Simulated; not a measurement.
# [AlH4]− (SMILES [AlH4-]) at CCSD/3-21G

What is the energy change on altering one bond length of [AlH4]− at CCSD/3-21G? 

The calculation is run with an electronic-structure code.

## (1) Starting point

The species is [AlH4]− (5 atoms), meant as a singlet with charge -1. As SMILES, `[AlH4-]`. Geometry: a GFN2-xTB relaxation, a rough one for these elements and not checked as a minimum.

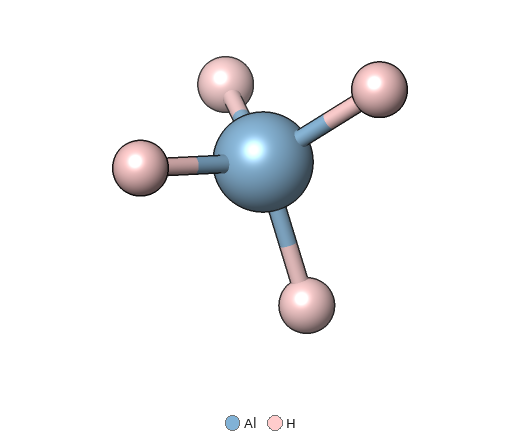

Viewed from a chosen angle; aluminium light blue, hydrogen pink.

## (2) A single-point energy at CCSD/3-21G

The input, in.yaml:

```yaml
crystal:
  periodic: [false, false, false]
  atoms:
    - {symbol: Al, position_ang: [-0.000020, 0.000060, -0.001080]}
    - {symbol: H, position_ang: [1.443510, -0.504270, 0.556410]}
    - {symbol: H, position_ang: [-1.182970, -0.604500, 0.939130]}
    - {symbol: H, position_ang: [-0.203840, -0.517130, -1.530710]}
    - {symbol: H, position_ang: [-0.056670, 1.625850, 0.036250]}
basis:
  gaussian: {orbitals: 3-21G.json}
total_charge: -1
correlation: {method: ccsd, frozen_orbitals: {Al: 5, H: 0}}
accuracy: high
scf: {omitted_lower_state_checks: [cluster_reference, increment]}
```

The basis set 3-21G is read from a file made from the Basis Set Exchange's data (not shown).

The run is started by

```
$ dft run in.yaml --threads 1 --pin off --max-ram 2610MiB --events-out events.jsonl --progress --plain --runs-dir runs
```

What it wrote:

```text
Warning: RAYON_NUM_THREADS=1 ignored (pool sized by the plan → 1); use --threads N
Functional definition: HF
  name "HF"
  exchange = exact_x
  correlation = 0
these checks for a lower state are left out or cut short: cluster_reference, increment
425 factors; integrals over basis functions are off by at most 2.5e-9 eV
mean field evaluation 1: about -6608.6778 eV, gradient 7.3e0 eV
mean field evaluation 2: about -6608.6816 eV, gradient 7.4e0 eV
mean field evaluation 4: about -6608.9993 eV, gradient 1.9e-1 eV
mean field evaluation 8: about -6608.9998 eV, gradient 3.0e-5 eV
mean field -6608.99982917 eV, -242.8762639809 hartree, gradient 6.6e-8 eV, S^2 0.000000; 0 other end points of the search recorded, 0 dependent functions left out
5 core orbitals not correlated: weight in the atoms' cores, before any rotation towards them, 1.000 or more for the frozen orbitals, at most 0.000 for the correlated occupied ones
reference -6608.99982917 eV, -242.8762639809 hartree; 4, 4 occupied and 12, 12 virtual orbitals, 425 factors
second order -1.45775053 eV of doubles, -0.00000000 eV of singles
cycle   1  -1.83538967 eV  change   -3.8e-1 eV  update   5.4e-2
cycle   2  -2.03362490 eV  change   -2.0e-1 eV  update   2.4e-2
cycle   3  -2.03660519 eV  change   -3.0e-3 eV  update   5.1e-3
cycle   4  -2.03657603 eV  change    2.9e-5 eV  update   9.9e-4
cycle   5  -2.03664775 eV  change   -7.2e-5 eV  update   2.6e-4
cycle   6  -2.03662760 eV  change    2.0e-5 eV  update   6.0e-5
cycle   7  -2.03665877 eV  change   -3.1e-5 eV  update   1.4e-5
cycle   8  -2.03665733 eV  change    1.4e-6 eV  update   3.1e-6
cycle   9  -2.03665733 eV  change    5.6e-9 eV  update   7.3e-7
cycle  10  -2.03665745 eV  change   -1.3e-7 eV  update   1.3e-7
cycle  11  -2.03665747 eV  change   -1.5e-8 eV  update   3.2e-8
cycle  12  -2.03665748 eV  change   -5.6e-9 eV  update   1.4e-8
cycle  13  -2.03665687 eV  change    6.1e-7 eV  update   1.0e-7
cycle  14  -2.03665664 eV  change    2.2e-7 eV  update   3.4e-8
cycle  15  -2.03665662 eV  change    2.0e-8 eV  update   7.4e-9
cycle  16  -2.03665663 eV  change   -2.9e-9 eV  update   2.4e-9
cycle  17  -2.03665663 eV  change  -7.0e-10 eV  update  5.5e-10
Total energy: -6611.03648579 eV, -242.9511097314 hartree
Checks for a lower state left out: cluster_reference, increment
```

Wall time 0.16 s (1 thread of Arm Neoverse V1, shared host).

## (3) The distorted shape, same level

The input, input.yaml:

```yaml
basis:
  gaussian: {orbitals: 3-21G.json}
crystal:
  periodic: [false, false, false]
  atoms:
    - {symbol: Al, position_ang: [-0.360868, 0.126130, -0.140439]}
    - {symbol: H, position_ang: [1.443510, -0.504270, 0.556410]}
    - {symbol: H, position_ang: [-1.543818, -0.478430, 0.799771]}
    - {symbol: H, position_ang: [-0.564688, -0.391060, -1.670069]}
    - {symbol: H, position_ang: [-0.417518, 1.751920, -0.103109]}
scf: {omitted_lower_state_checks: [cluster_reference, increment]}
correlation: {method: ccsd, frozen_orbitals: {Al: 5, H: 0}}
total_charge: -1
accuracy: high
```

The basis set 3-21G is read from a file made from the Basis Set Exchange's data (not shown).

The run is started by

```
$ dft run input.yaml --threads 1 --pin off --max-ram 2610MiB --events-out events.jsonl --progress --plain --runs-dir runs
```

What it wrote:

```text
Warning: RAYON_NUM_THREADS=1 ignored (pool sized by the plan → 1); use --threads N
[... 4 set-up lines as earlier in the session ...]
these checks for a lower state are left out or cut short: cluster_reference, increment
422 factors; integrals over basis functions are off by at most 3.0e-9 eV
mean field evaluation 1: about -6608.1725 eV, gradient 7.8e0 eV
mean field evaluation 2: about -6608.1751 eV, gradient 7.8e0 eV
mean field evaluation 4: about -6608.5561 eV, gradient 2.7e-1 eV
mean field evaluation 8: about -6608.5571 eV, gradient 5.9e-4 eV
mean field -6608.55707805 eV, -242.8599931773 hartree, gradient 5.7e-9 eV, S^2 0.000000; 0 other end points of the search recorded, 0 dependent functions left out
5 core orbitals not correlated: weight in the atoms' cores, before any rotation towards them, 1.000 or more for the frozen orbitals, at most 0.000 for the correlated occupied ones
reference -6608.55707805 eV, -242.8599931773 hartree; 4, 4 occupied and 12, 12 virtual orbitals, 422 factors
second order -1.48965553 eV of doubles, -0.00000000 eV of singles
cycle   1  -1.88727298 eV  change   -4.0e-1 eV  update   5.9e-2
cycle   2  -2.11624885 eV  change   -2.3e-1 eV  update   2.7e-2
cycle   3  -2.11896206 eV  change   -2.7e-3 eV  update   5.5e-3
cycle   4  -2.11910824 eV  change   -1.5e-4 eV  update   1.2e-3
cycle   5  -2.11920038 eV  change   -9.2e-5 eV  update   3.4e-4
cycle   6  -2.11917526 eV  change    2.5e-5 eV  update   9.3e-5
cycle   7  -2.11922402 eV  change   -4.9e-5 eV  update   2.4e-5
cycle   8  -2.11922356 eV  change    4.6e-7 eV  update   6.1e-6
cycle   9  -2.11922174 eV  change    1.8e-6 eV  update   1.6e-6
cycle  10  -2.11922225 eV  change   -5.1e-7 eV  update   3.5e-7
cycle  11  -2.11922230 eV  change   -5.0e-8 eV  update   1.0e-7
cycle  12  -2.11922226 eV  change    4.5e-8 eV  update   3.1e-8
cycle  13  -2.11922223 eV  change    2.3e-8 eV  update   1.5e-8
cycle  14  -2.11922162 eV  change    6.1e-7 eV  update   1.2e-7
cycle  15  -2.11922133 eV  change    2.9e-7 eV  update   4.6e-8
cycle  16  -2.11922131 eV  change    1.9e-8 eV  update   9.8e-9
cycle  17  -2.11922132 eV  change   -6.8e-9 eV  update   4.0e-9
cycle  18  -2.11922132 eV  change   -1.3e-9 eV  update  9.5e-10
cycle  19  -2.11922132 eV  change  -1.4e-10 eV  update  2.7e-10
Total energy: -6610.67629936 eV, -242.9378731243 hartree
Checks for a lower state left out: cluster_reference, increment
```

Run time: 0.16 s. Hardware: 1 thread of Arm Neoverse V1, shared host.

## (4) Results

Level: CCSD/3-21G, 5 core orbitals frozen.

```
                                                          quantity          value
                                         first shape: total energy  -242.95111 Eh
          first shape: correlation energy (5 core orbitals frozen)      -74.8 mEh
                                        first shape: T1 diagnostic          0.014
                                     distorted shape: total energy  -242.93787 Eh
      distorted shape: correlation energy (5 core orbitals frozen)      -77.9 mEh
                                    distorted shape: T1 diagnostic          0.015
energy change with the Al1–H2 bond stretched from 1.628 to 2.034 Å       0.360 eV
```

With the Al1–H2 bond stretched from 1.628 to 2.034 Å the energy rises by 0.36 eV (8.3 kcal/mol). The first shape isn't relaxed at this level, so the change isn't measured from a minimum.
